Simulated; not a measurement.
# PbS: crystal structure

PbS, hexagonal, space group P6₃/mmc (No. 194), with a = 4.068 Å and c = 7.269 Å. Cell and atoms were relaxed with PBEsol.

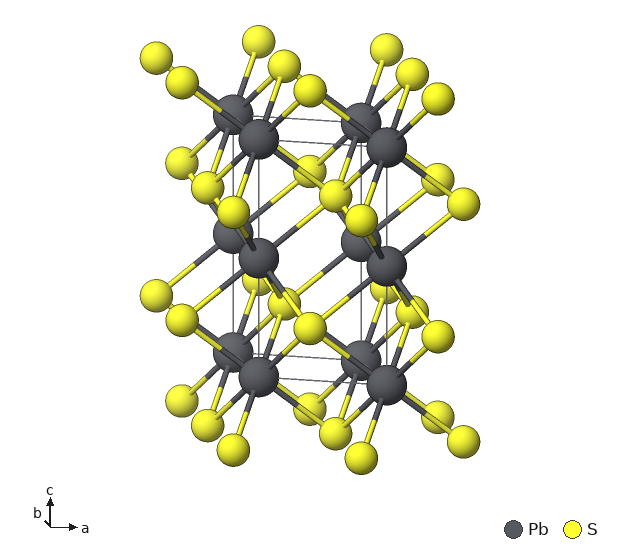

Thin lines mark the conventional cell. Atoms beyond the cell are drawn where they complete the neighbours of those inside.

**By how many S atoms is Pb surrounded, and in which shape?** Six S, at the corners of an octahedron, 2.97 Å away.

**And seen from S: to which atoms is it bound?** To six Pb.

**Which formula do these two numbers give?** Each Pb has 6 bonds to S and each S has 6 to Pb, so there is 6/6 = 1 S for each Pb: PbS.

This arrangement was built for the calculation; it isn't taken from a measured crystal.

Run time: 3.6 s on 4 threads of Intel Xeon 6975P-C (Granite Rapids), shared host (cell relaxation, PBEsol, PbS, 4 atoms, k-mesh 12×12×6, cutoff 420 eV).
